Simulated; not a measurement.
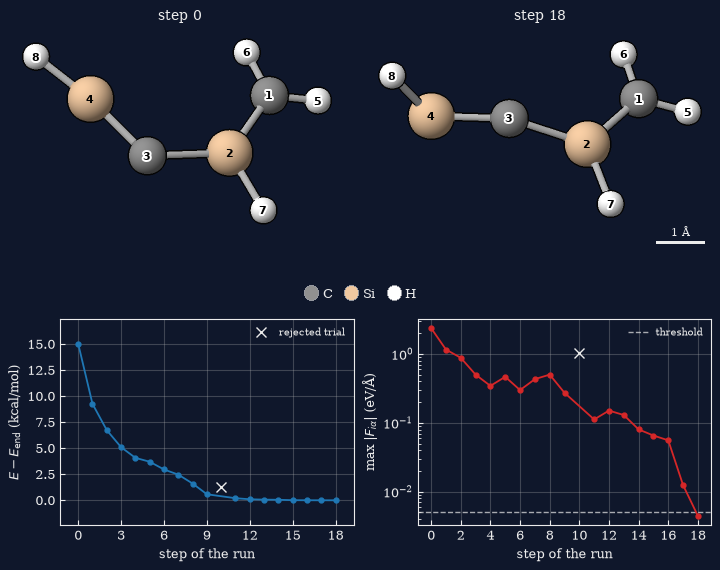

First and last geometry of a relaxation of C2H4Si2, with the history of the run. Style: ball-and-stick. Shown at a tilt.

The calculation used RKS PBE0-D4/def2-TZVP.

The input:
```yaml
crystal:
  periodic: [false, false, false]
  atoms:
    - {symbol: C, position_ang: [-0.656270, 1.368070, -0.770870]}
    - {symbol: Si, position_ang: [0.817490, 0.560950, -0.257990]}
    - {symbol: C, position_ang: [1.091930, -1.056720, 0.605310]}
    - {symbol: Si, position_ang: [-0.104940, -2.142200, 1.147440]}
    - {symbol: H, position_ang: [-0.660490, 2.317250, -1.278010]}
    - {symbol: H, position_ang: [-1.631150, 0.938470, -0.611100]}
    - {symbol: H, position_ang: [2.108740, 1.202010, -0.515460]}
    - {symbol: H, position_ang: [-0.965310, -3.187820, 1.680680]}
basis:
  gaussian: {orbitals: def2-TZVP}
hamiltonian: {xc: pbe0, dispersion: d4}
relax: {f_tol: 0.005, max_steps: 200}
```

Run as
```bash
dft run in.yaml --threads 2 --pin off --events-out ev --progress --plain --max-ram 4352MiB
```

What do the curves and the structures tell?

It converged. The atom that moves furthest after the best rigid fit is C3 (0.85 Å). Largest moves by element: C 0.85 Å, H 0.79 Å, Si 0.60 Å. Near-neighbour distances that change, for instance: Si2–C3 1.854 → 1.776 Å, C3–Si4 1.704 → 1.652 Å, C1–Si2 1.757 → 1.718 Å, Si4–H8 1.455 → 1.491 Å. Among the angles between lasting bonds that change: C3–Si4–H8 171.6° → 121.9°, Si2–C3–Si4 126.9° → 156.9°, C1–Si2–C3 131.4° → 122.1°. Among other motions, groups turn about Si2–C3 by about 105°. The energy falls by 15.0 kcal/mol in 17 accepted moves (18 points after the start). Largest force component: 2.4 eV/Å at the start, 0.0044 eV/Å at the end. The line search rejected the trial step at point 10 of the run, counted from 0. Cost: 2.9 min on 2 threads of AMD EPYC 7571, with other jobs on the host.
